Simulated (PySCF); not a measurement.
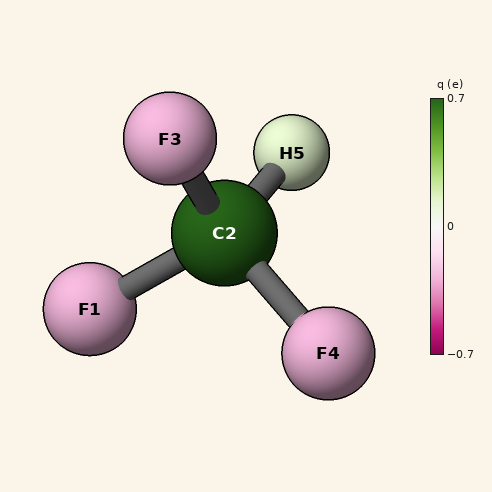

Atoms are coloured by their IAO charges. Computed geometry: GFN2-xTB optimisation. No frequency run is at hand to confirm it as a minimum. Method: PBE0/pcSseg-1, gas phase (PySCF 2.14.0).

List the IAO charges.

```
atom  value (e)
  F1      −0.28
  C2       0.70
  F3      −0.28
  F4      −0.28
  H5       0.15
```

Timing: the PBE0/pcSseg-1 NMR shielding run behind this (5 atoms in its input) took 3.8 s (wall time) on one thread of AMD EPYC 9R14, with a peak memory of 0.33 GiB. The host was shared, so the time is rough.
